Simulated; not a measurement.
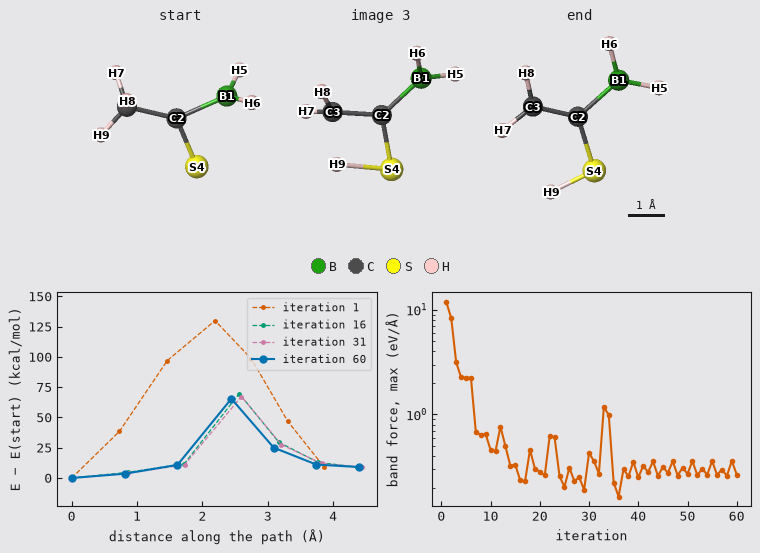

A nudged-elastic-band calculation for C2H5BS. Images are numbered from 0 (start) to 6 (end). The plot follows the band through its iterations. A ball-and-stick model, seen at a tilt.

The calculation used RKS B3LYP-D4/6-31G* in the program. Set-up: 5 movable images; climbing image from the first iteration; force threshold 0.03 eV/Å; iteration limit 60; optimiser L-BFGS; starting path through a guess of the saddle point.

### Did the band converge, and can the barrier be trusted?

The result isn't final. The band hadn't converged when the run stopped after 60 iterations. The largest component of the band force went from 12 to 0.27 eV/Å. The barrier read from it is provisional, though the highest image hardly moved in the last two iterations. The first iteration put the highest image at 130.0 kcal/mol. Forward barrier 65.5 kcal/mol, backward barrier 56.5 kcal/mol, with image 3 at the top; the reaction energy is +9.0 kcal/mol.

Cost: 13 min on 1 thread of Intel(R) Xeon(R) Platinum 8375C CPU @ 2.90GHz (Ice Lake), on a shared host, peak memory 0.16 GiB.
